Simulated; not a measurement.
# Li on Pd(111): change of the work function, part 2 of 5

Wanted: Δφ(θ) for Li/Pd(111), starting from the hcp site.

Plane-wave DFT, LDA, built-in PAW.

So far, work function, upper face (eV): step 2 (the clean slab) 5.63.

### 3. The covered slab, k-mesh 4×4×1, coverage 0.111 ML

System of this step: Li/Pd(111). The cell holds 37 atoms: 36 Pd and 1 Li. Cell: a = 8.252 Å, b = 8.252 Å, c = 26.912 Å, α = 90.0°, β = 90.0°, γ = 60.0°. Vacuum lies along c.

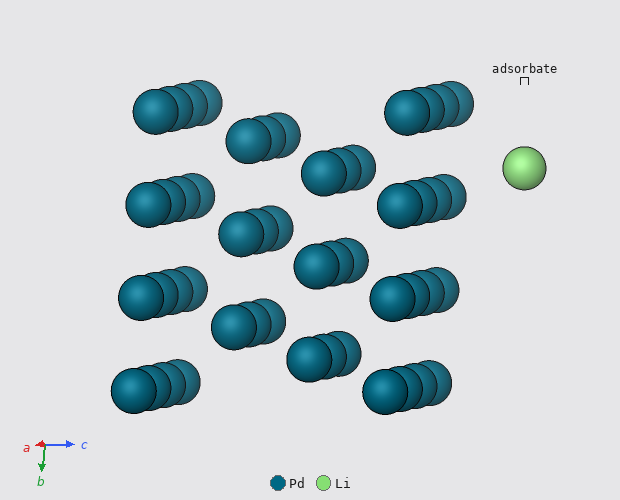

The cell of this step (palladium blue, lithium green). Some periodic images of atoms are drawn too.

The clean slab as it ended is repeated in the plane and the adsorbate is set on one face; the cell's size fixes the coverage, and the k-mesh shrinks with it to keep the sampling density about even. Adsorbate and upper layers relax, since the dipole depends on the height.

File input.yaml:

```yaml
crystal:
  lattice:
    - [8.2519361365, 0.0, 0.0]
    - [4.1259680682, 7.1463863246, 0.0]
    - [0.0, 0.0, 26.9115317527]
  atoms:
    - { symbol: Pd, position: [0.0, 0.0, 0.3344291244] }
    - { symbol: Pd, position: [0.1111111111, 0.1111111111, 0.4178837775] }
    - { symbol: Pd, position: [0.2222222222, 0.2222222222, 0.4984841747] }
    - { symbol: Pd, position: [0.0, 0.0, 0.5797220388] }
    - { symbol: Pd, position: [0.0, 0.3333333333, 0.3344291244] }
    - { symbol: Pd, position: [0.1111111111, 0.4444444444, 0.4178837775] }
    - { symbol: Pd, position: [0.2222222222, 0.5555555556, 0.4984841747] }
    - { symbol: Pd, position: [0.0, 0.3333333333, 0.5797220388] }
    - { symbol: Pd, position: [0.0, 0.6666666667, 0.3344291244] }
    - { symbol: Pd, position: [0.1111111111, 0.7777777778, 0.4178837775] }
    - { symbol: Pd, position: [0.2222222222, 0.8888888889, 0.4984841747] }
    - { symbol: Pd, position: [0.0, 0.6666666667, 0.5797220388] }
    - { symbol: Pd, position: [0.3333333333, 0.0, 0.3344291244] }
    - { symbol: Pd, position: [0.4444444444, 0.1111111111, 0.4178837775] }
    - { symbol: Pd, position: [0.5555555556, 0.2222222222, 0.4984841747] }
    - { symbol: Pd, position: [0.3333333333, 0.0, 0.5797220388] }
    - { symbol: Pd, position: [0.3333333333, 0.3333333333, 0.3344291244] }
    - { symbol: Pd, position: [0.4444444444, 0.4444444444, 0.4178837775] }
    - { symbol: Pd, position: [0.5555555556, 0.5555555556, 0.4984841747] }
    - { symbol: Pd, position: [0.3333333333, 0.3333333333, 0.5797220388] }
    - { symbol: Pd, position: [0.3333333333, 0.6666666667, 0.3344291244] }
    - { symbol: Pd, position: [0.4444444444, 0.7777777778, 0.4178837775] }
    - { symbol: Pd, position: [0.5555555556, 0.8888888889, 0.4984841747] }
    - { symbol: Pd, position: [0.3333333333, 0.6666666667, 0.5797220388] }
    - { symbol: Pd, position: [0.6666666667, 0.0, 0.3344291244] }
    - { symbol: Pd, position: [0.7777777778, 0.1111111111, 0.4178837775] }
    - { symbol: Pd, position: [0.8888888889, 0.2222222222, 0.4984841747] }
    - { symbol: Pd, position: [0.6666666667, 0.0, 0.5797220388] }
    - { symbol: Pd, position: [0.6666666667, 0.3333333333, 0.3344291244] }
    - { symbol: Pd, position: [0.7777777778, 0.4444444444, 0.4178837775] }
    - { symbol: Pd, position: [0.8888888889, 0.5555555556, 0.4984841747] }
    - { symbol: Pd, position: [0.6666666667, 0.3333333333, 0.5797220388] }
    - { symbol: Pd, position: [0.6666666667, 0.6666666667, 0.3344291244] }
    - { symbol: Pd, position: [0.7777777778, 0.7777777778, 0.4178837775] }
    - { symbol: Pd, position: [0.8888888889, 0.8888888889, 0.4984841747] }
    - { symbol: Pd, position: [0.6666666667, 0.6666666667, 0.5797220388] }
    - { symbol: Li, position: [0.2222222222, 0.2222222222, 0.6655708756] }
kpoints:
  mp_grid: { grid: [4, 4, 1] }
hamiltonian:
  xc: lda
scf:
  occupations: { method: fermi_dirac, width: 0.1 }
  convergence: { dr2_threshold: 1.0e-08 }
efield:
  axis: 3
  dipole_correction: true
  ramp_position: 0.97
  ramp_width: 0.06
relax:
  f_tol: 0.02
  max_steps: 60
  constraints:
    - { sites: [0, 1, 4, 5, 8, 9, 12, 13, 16, 17, 20, 21, 24, 25, 28, 29, 32, 33] }
output:
  bader: true
  write_potential: true
  write_density: true
  volumetric_format: npy
```

Command:

```console
> dft run input.yaml --threads 4 --pin off --max-ram 12288MiB --backend cpu --events-out ev --progress --plain --runs-dir out
```

Numbers of over 12 decimals in the logs are rounded to 6 here.

The log of the run:

```text
[...]
Crystal: 37 atoms, lattice volume = 1587.014 Å³
Basis set: ecut = 420 eV, 30971 PW (Γ)
Bands: 391, of which v1, the nominal top of the filled ones, is band 326 counted from 1 (325 counted from 0)
Symmetry: 6 space group operations
[...]
k-points: 4 of 16 (time reversal used)
[...]
SCF iter   1: F=—  HF=-246595.701268 eV  |F-HF|=—  |Δ(HF+E_count)|=         —  Δρ=1.40e-2  dr2=1.67e1  ethr=1.77e-3  p=0.589 e·Å  D=6.71e-2 V/Å  ΔV_dip=-1.81 eV  dr2_dipole=1.06e0  V_vac-E_F(+/−)=3.24/5.05 eV  ⟨swp⟩=7.2  Hψ=6703  notcnv=0  defer=95
[...]
SCF iter  14: F=-246594.990224 eV  HF=-246594.990224 eV  |F-HF|=2.44e-9  |Δ(HF+E_count)|=   1.54e-9  Δρ=4.42e-7  dr2=6.02e-9  ethr=1.54e-12  p=0.700 e·Å  D=7.98e-2 V/Å  ΔV_dip=-2.15 eV  dr2_dipole=7.28e-15  V_vac-E_F(+/−)=3.51/5.66 eV  ⟨swp⟩=8.8  Hψ=9681  notcnv=0
SCF 1 converged in 14 iterations: F = -246594.990224 eV  dr2 = 6.02e-9
[...]
relax step   1: F+E_penalty+E_count = -246594.99022396 eV  Δ(F+E_penalty+E_count) = +0.000e0 eV  max|allowed force component| = 9.294e-1 eV/Å  Δτ_max = 0.0000 Å  (14 SCF iters, accepted)
[...]
iter 1 solved again at ethr=7.74e-5 eV; its pass at ethr=3.10e-3 eV (dr2=5.04e-1 eV) is discarded
[...]
SCF iter  12: F=-246595.147669 eV  HF=-246595.147669 eV  |F-HF|=1.19e-9  |Δ(HF+E_count)|=   1.31e-8  Δρ=5.00e-7  dr2=8.32e-9  ethr=1.54e-12  p=0.583 e·Å  D=6.65e-2 V/Å  ΔV_dip=-1.79 eV  dr2_dipole=2.72e-10  V_vac-E_F(+/−)=3.87/5.66 eV  ⟨swp⟩=7.5  Hψ=10334  notcnv=0
SCF 2 converged in 12 iterations: F = -246595.147669 eV  dr2 = 8.32e-9
relax step   2: F+E_penalty+E_count = -246595.14766918 eV  Δ(F+E_penalty+E_count) = -1.574e-1 eV  max|allowed force component| = 4.460e-1 eV/Å  Δτ_max = 0.1998 Å  (12 SCF iters, accepted)
SCF iter   1: F=—  HF=-246595.195774 eV  |F-HF|=—  |Δ(HF+E_count)|=         —  Δρ=2.05e-3  dr2=3.53e-1  ethr=7.54e-4  p=0.583 e·Å  D=6.65e-2 V/Å  ΔV_dip=-1.79 eV  dr2_dipole=1.01e-1  V_vac-E_F(+/−)=3.87/5.66 eV  ⟨swp⟩=4.5  Hψ=3542  notcnv=0  defer=142
[...]
SCF iter  13: F=-246595.183871 eV  HF=-246595.183871 eV  |F-HF|=3.75e-9  |Δ(HF+E_count)|=   2.51e-8  Δρ=3.92e-7  dr2=4.39e-9  ethr=1.54e-12  p=0.491 e·Å  D=5.60e-2 V/Å  ΔV_dip=-1.51 eV  dr2_dipole=1.18e-10  V_vac-E_F(+/−)=4.15/5.65 eV  ⟨swp⟩=9.0  Hψ=9475  notcnv=0
SCF 3 converged in 13 iterations: F = -246595.183871 eV  dr2 = 4.39e-9
relax step   3: F+E_penalty+E_count = -246595.18387085 eV  Δ(F+E_penalty+E_count) = -3.620e-2 eV  max|allowed force component| = 1.171e-1 eV/Å  Δτ_max = 0.1948 Å  (13 SCF iters, accepted)
SCF iter   1: F=—  HF=-246595.185421 eV  |F-HF|=—  |Δ(HF+E_count)|=         —  Δρ=3.85e-4  dr2=6.21e-3  ethr=8.70e-6  p=0.491 e·Å  D=5.60e-2 V/Å  ΔV_dip=-1.51 eV  dr2_dipole=1.37e-3  V_vac-E_F(+/−)=4.15/5.65 eV  ⟨swp⟩=3.0  Hψ=2681  notcnv=0  defer=150
[...]
SCF iter  11: F=-246595.186332 eV  HF=-246595.186332 eV  |F-HF|=3.14e-9  |Δ(HF+E_count)|=  4.07e-10  Δρ=2.94e-7  dr2=2.80e-9  ethr=1.54e-12  p=0.502 e·Å  D=5.72e-2 V/Å  ΔV_dip=-1.54 eV  dr2_dipole=9.78e-11  V_vac-E_F(+/−)=4.11/5.65 eV  ⟨swp⟩=8.0  Hψ=8476  notcnv=0
SCF 4 converged in 11 iterations: F = -246595.186332 eV  dr2 = 2.80e-9
relax step   4: F+E_penalty+E_count = -246595.18633226 eV  Δ(F+E_penalty+E_count) = -2.461e-3 eV  max|allowed force component| = 1.752e-2 eV/Å  Δτ_max = 0.0218 Å  (11 SCF iters, accepted)
NSCF: frozen V_eff on 4 k-points
[...]
SCF converged after 11 iterations
Free energy (F): -246595.186332 eV
[...]
Internal energy: -246592.793928 eV  (E = F + TS)
E sigma→0 (E₀):  -246593.990130 eV
Entropy (-TS):   -2.392404 eV (-64.660 meV/atom)
Fermi energy:    3.345429 eV
Dipole field:    D = 0.057197 V/Å  (p = 0.501643 e·Å, saw-weighted, corrected)
Work function:   Φ+ = 4.1144 eV   Φ− = 5.6537 eV
[...]
--- Forces (eV/Å), atoms counted from 1 ---
  atom   1  Pd     0.00190151     0.00109784     0.33096810
  atom   2  Pd     0.00283526     0.00163694    -0.31172835
  atom   3  Pd     0.00000000    -0.00000000     0.00877064
  atom   4  Pd     0.00372274     0.00214933     0.00000420
  atom   5  Pd     0.00020701    -0.00011952     0.32778741
  atom   6  Pd     0.00000000    -0.00327388    -0.31172835
  atom   7  Pd    -0.00305510     0.00152172    -0.00069770
  atom   8  Pd    -0.01066987     0.00616025    -0.01134884
  atom   9  Pd     0.00000000    -0.00219568     0.33096810
  atom  10  Pd    -0.01813294     0.01046906    -0.36915736
  atom  11  Pd    -0.00284540     0.00188493    -0.00069770
  atom  12  Pd     0.00000000    -0.00429866     0.00000420
  atom  13  Pd    -0.00000000     0.00023903     0.32778741
  atom  14  Pd    -0.00283526     0.00163694    -0.31172835
  atom  15  Pd    -0.00020970    -0.00340666    -0.00069770
  atom  16  Pd     0.00000000    -0.01232050    -0.01134884
  atom  17  Pd    -0.00020701    -0.00011952     0.32778741
  atom  18  Pd     0.00249271     0.00143916    -0.29995205
  atom  19  Pd    -0.00000000     0.00000000     0.00440764
  atom  20  Pd     0.01066987     0.00616025    -0.01134884
  atom  21  Pd     0.00532905    -0.00307673     0.32182336
  atom  22  Pd     0.00000000    -0.00287833    -0.29995205
  atom  23  Pd     0.00284540     0.00188493    -0.00069770
  atom  24  Pd    -0.00358600     0.00207038     0.00153948
  atom  25  Pd    -0.00190151     0.00109784     0.33096810
  atom  26  Pd     0.00000000    -0.02093812    -0.36915736
  atom  27  Pd     0.00020970    -0.00340666    -0.00069770
  atom  28  Pd    -0.00372274     0.00214933     0.00000420
  atom  29  Pd    -0.00000000     0.00615346     0.32182336
  atom  30  Pd    -0.00249271     0.00143916    -0.29995205
  atom  31  Pd     0.00305510     0.00152172    -0.00069770
  atom  32  Pd     0.00000000    -0.00414075     0.00153948
  atom  33  Pd    -0.00532905    -0.00307673     0.32182336
  atom  34  Pd     0.01813294     0.01046906    -0.36915736
  atom  35  Pd     0.00000000     0.00000000     0.00500272
  atom  36  Pd     0.00358600     0.00207038     0.00153948
  atom  37  Li     0.00000000     0.00000000     0.01751963
  max |Σ_I F_I| component: 1.32e-3 eV/Å
--- Band table (eV) ---
  k-point 0: bands = [... 322 lower, 3.0768, 3.0903, 3.0903, 3.1105, 3.1105, 3.1136, 3.1140, 3.1299, ... 61 higher]
  k-point 1: bands = [... 322 lower, 3.1712, 3.2561, 3.2563, 3.2913, 3.3259, 3.3498, 3.3580, 3.3593, ... 61 higher]
  k-point 2: bands = [... 322 lower, 3.3082, 3.3087, 3.3194, 3.3208, 3.3812, 3.4218, 3.4503, 3.5069, ... 61 higher]
  k-point 3: bands = [... 322 lower, 3.3266, 3.3416, 3.3539, 3.3602, 3.3655, 3.3664, 3.4200, 3.5096, ... 61 higher]
--- Relaxed structure (4 steps of the walk, 4 accepted, 0 SCFs on fresh bases) ---
  F+E_penalty+E_count = -246595.18633226 eV   max|allowed force component| = 1.752e-2 eV/Å
  atoms:
    - { symbol: Pd, position: [-1.1111107654569526e-11, -1.1111107654569526e-11, 0.334429] }
    - { symbol: Pd, position: [0.111111, 0.111111, 0.417884] }
    - { symbol: Pd, position: [0.222222, 0.222222, 0.498831] }
    - { symbol: Pd, position: [0.000376452, 0.000376452, 0.580504] }
    - { symbol: Pd, position: [2.2222224060897133e-11, 0.333333, 0.334429] }
    - { symbol: Pd, position: [0.111111, 0.444444, 0.417884] }
    - { symbol: Pd, position: [0.221756, 0.556172, 0.498643] }
    - { symbol: Pd, position: [-0.00239047, 0.334529, 0.579882] }
    - { symbol: Pd, position: [-1.1111056519297335e-11, 0.666667, 0.334429] }
    - { symbol: Pd, position: [0.111111, 0.777778, 0.417884] }
    - { symbol: Pd, position: [0.221756, 0.888738, 0.498643] }
    - { symbol: Pd, position: [0.000376452, 0.665914, 0.580504] }
    - { symbol: Pd, position: [0.333333, 2.2222228436776165e-11, 0.334429] }
    - { symbol: Pd, position: [0.444444, 0.111111, 0.417884] }
    - { symbol: Pd, position: [0.556172, 0.221756, 0.498643] }
    - { symbol: Pd, position: [0.334529, -0.00239047, 0.579882] }
    - { symbol: Pd, position: [0.333333, 0.333333, 0.334429] }
    - { symbol: Pd, position: [0.444444, 0.444444, 0.417884] }
    - { symbol: Pd, position: [0.555556, 0.555556, 0.498771] }
    - { symbol: Pd, position: [0.334529, 0.334529, 0.579882] }
    - { symbol: Pd, position: [0.333333, 0.666667, 0.334429] }
    - { symbol: Pd, position: [0.444444, 0.777778, 0.417884] }
    - { symbol: Pd, position: [0.556172, 0.888738, 0.498643] }
    - { symbol: Pd, position: [0.333048, 0.666809, 0.580306] }
    - { symbol: Pd, position: [0.666667, -1.1111107654569526e-11, 0.334429] }
    - { symbol: Pd, position: [0.777778, 0.111111, 0.417884] }
    - { symbol: Pd, position: [0.888738, 0.221756, 0.498643] }
    - { symbol: Pd, position: [0.665914, 0.000376452, 0.580504] }
    - { symbol: Pd, position: [0.666667, 0.333333, 0.334429] }
    - { symbol: Pd, position: [0.777778, 0.444444, 0.417884] }
    - { symbol: Pd, position: [0.888738, 0.556172, 0.498643] }
    - { symbol: Pd, position: [0.666809, 0.333048, 0.580306] }
    - { symbol: Pd, position: [0.666667, 0.666667, 0.334429] }
    - { symbol: Pd, position: [0.777778, 0.777778, 0.417884] }
    - { symbol: Pd, position: [0.888889, 0.888889, 0.499050] }
    - { symbol: Pd, position: [0.666809, 0.666809, 0.580306] }
    - { symbol: Li, position: [0.222222, 0.222222, 0.651717] }
--- Bader charges: 37 sites ---
  site symbol  charge [e]  shift [e]
     0     Pd     -0.0333     0.0000
     1     Pd      0.0324     0.0000
     2     Pd      0.0309     0.0001
     3     Pd     -0.0708     0.0001
     4     Pd     -0.0353     0.0000
     5     Pd      0.0324     0.0000
     6     Pd      0.0307     0.0001
     7     Pd     -0.2490     0.0002
     8     Pd     -0.0333     0.0000
     9     Pd      0.0328     0.0000
    10     Pd      0.0307     0.0001
    11     Pd     -0.0709     0.0001
    12     Pd     -0.0353     0.0000
    13     Pd      0.0324     0.0000
    14     Pd      0.0307     0.0001
    15     Pd     -0.2490     0.0002
    16     Pd     -0.0354     0.0000
    17     Pd      0.0330     0.0000
    18     Pd      0.0346     0.0001
    19     Pd     -0.2490     0.0002
    20     Pd     -0.0357     0.0000
    21     Pd      0.0330     0.0000
    22     Pd      0.0307     0.0001
    23     Pd     -0.0586     0.0001
    24     Pd     -0.0332     0.0000
    25     Pd      0.0328     0.0000
    26     Pd      0.0307     0.0001
    27     Pd     -0.0709     0.0001
    28     Pd     -0.0357     0.0000
    29     Pd      0.0330     0.0000
    30     Pd      0.0307     0.0001
    31     Pd     -0.0586     0.0001
    32     Pd     -0.0357     0.0000
    33     Pd      0.0328     0.0000
    34     Pd      0.0330     0.0001
    35     Pd     -0.0586     0.0001
    36     Li      0.8710     0.0008
  estimated error of the sums over rays = 4.4e-4 e
```

Run time: 11 min. Hardware: 4 threads of Arm Neoverse V1, shared host; peak memory 10 GiB.

Step by step:

| step | energy less that of the first step (eV) | largest force component (eV/Å) |
| --- | --- | --- |
| 1 | 0.0000 | 0.9294 |
| 2 | -0.1574 | 0.4460 |
| 3 | -0.1936 | 0.1171 |
| 4 | -0.1961 | 0.0175 |

The run keeps the 6 symmetry operations that it works with, so distortions that break them were not tested.

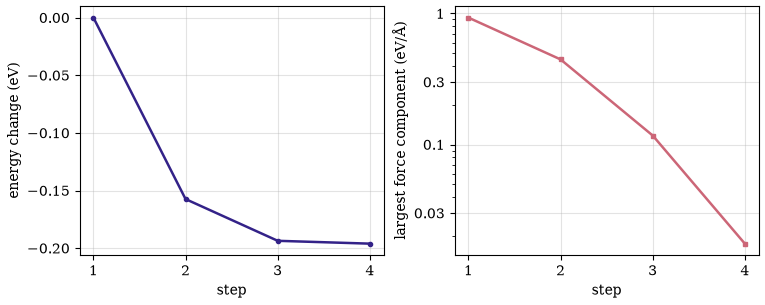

Energy and largest force along the relaxation.

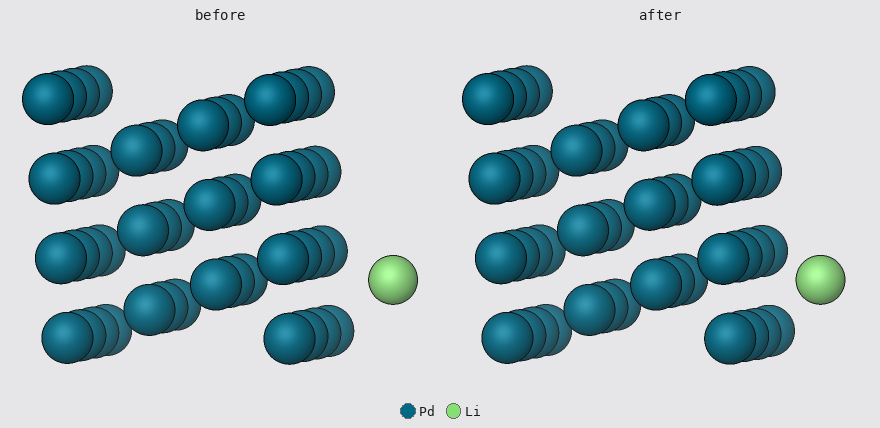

Before and after, at one scale.

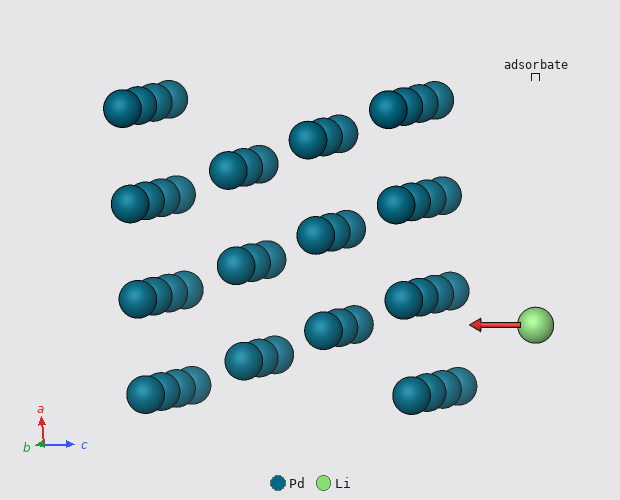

Displacements in the relaxation, exaggerated; the longest in the cell stands for 0.37 Å. Some periodic images of atoms are drawn too.

The atoms that moved most (Å):

| atom | dx | dy | dz | length |
| --- | --- | --- | --- | --- |
| Li37 | 0.000 | 0.000 | -0.373 | 0.373 |
| Pd12 | 0.000 | -0.005 | 0.021 | 0.022 |
| Pd28 | -0.005 | 0.003 | 0.021 | 0.022 |
| Pd4 | 0.005 | 0.003 | 0.021 | 0.022 |
| Pd16 | 0.000 | -0.017 | 0.004 | 0.018 |
| Pd8 | -0.015 | 0.009 | 0.004 | 0.018 |
| Pd20 | 0.015 | 0.009 | 0.004 | 0.018 |
| Pd36 | 0.002 | 0.001 | 0.016 | 0.016 |

Final coordinates:

```
Pd Li
1.0
     8.25194    0.00000    0.00000
     4.12597    7.14639    0.00000
     0.00000    0.00000   26.91153
Pd Li
36 1
Direct
  0.00000 0.00000 0.33443
  0.11111 0.11111 0.41788
  0.22222 0.22222 0.49883
  0.00038 0.00038 0.58050
  0.00000 0.33333 0.33443
  0.11111 0.44444 0.41788
  0.22176 0.55617 0.49864
  0.99761 0.33453 0.57988
  0.00000 0.66667 0.33443
  0.11111 0.77778 0.41788
  0.22176 0.88874 0.49864
  0.00038 0.66591 0.58050
  0.33333 0.00000 0.33443
  0.44444 0.11111 0.41788
  0.55617 0.22176 0.49864
  0.33453 0.99761 0.57988
  0.33333 0.33333 0.33443
  0.44444 0.44444 0.41788
  0.55556 0.55556 0.49877
  0.33453 0.33453 0.57988
  0.33333 0.66667 0.33443
  0.44444 0.77778 0.41788
  0.55617 0.88874 0.49864
  0.33305 0.66681 0.58031
  0.66667 0.00000 0.33443
  0.77778 0.11111 0.41788
  0.88874 0.22176 0.49864
  0.66591 0.00038 0.58050
  0.66667 0.33333 0.33443
  0.77778 0.44444 0.41788
  0.88874 0.55617 0.49864
  0.66681 0.33305 0.58031
  0.66667 0.66667 0.33443
  0.77778 0.77778 0.41788
  0.88889 0.88889 0.49905
  0.66681 0.66681 0.58031
  0.22222 0.22222 0.65172
```

This step gave:

* energy at zero smearing: -246593.9901 eV
* work function, upper face: 4.114 eV
* work function, lower face: 5.654 eV
* dipole along the normal: 0.5016 e·Å
* step between the vacuum levels: -1.539 eV

Running mean over 2.246 Å of the planar mean; the ramp of the sawtooth is left out. Electron's electrostatic potential energy less the Fermi level against z:

| z (Å) | electron's electrostatic potential energy less the Fermi level (eV) |
| --- | --- |
| 4 | 5.65 |
| 5 | 5.65 |
| 6 | 5.60 |
| 7 | 4.80 |
| 8 | -2.82 |
| 9 | -8.05 |
| 10 | -8.30 |
| 11 | -8.45 |
| 12 | -9.07 |
| 13 | -8.81 |
| 14 | -8.75 |
| 15 | -8.67 |
| 16 | -7.51 |
| 17 | 0.260 |
| 18 | 3.86 |
| 19 | 4.06 |
| 20 | 4.11 |
| 21 | 4.11 |
| 22 | 4.11 |
| 23 | 4.11 |

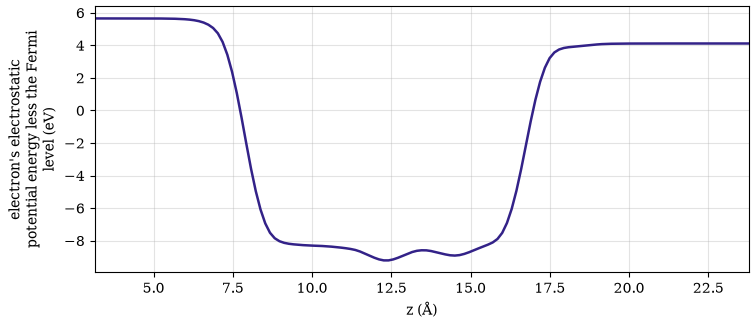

Electron's electrostatic potential energy less the Fermi level, plotted against z.

The relaxation took 4 steps and lowered the energy by 0.20 eV; the largest force on the free atoms ends at 0.018 eV/Å.

The covered face has 4.11 eV, -1.51 eV against the clean one; the bare back face has moved by +0.00 eV, a measure of how thin the slab is.

(Part 2 of 5 ends here.)

[Logs are printed without paths, hosts, clocks, repeated set-up lines and the standing remarks that a program may print on its own settings, such as how far it seeks lower states.]

[Hosts, paths, dates, database ids (printed as entryN), source tags and the programs' standing remarks are cut or masked in the printed files.]

[Maps of the electrostatic potential energy from the program leave out the sawtooth potential of an applied field or a dipole correction, so their vacuum need not be flat; planar profiles and work functions include it.]
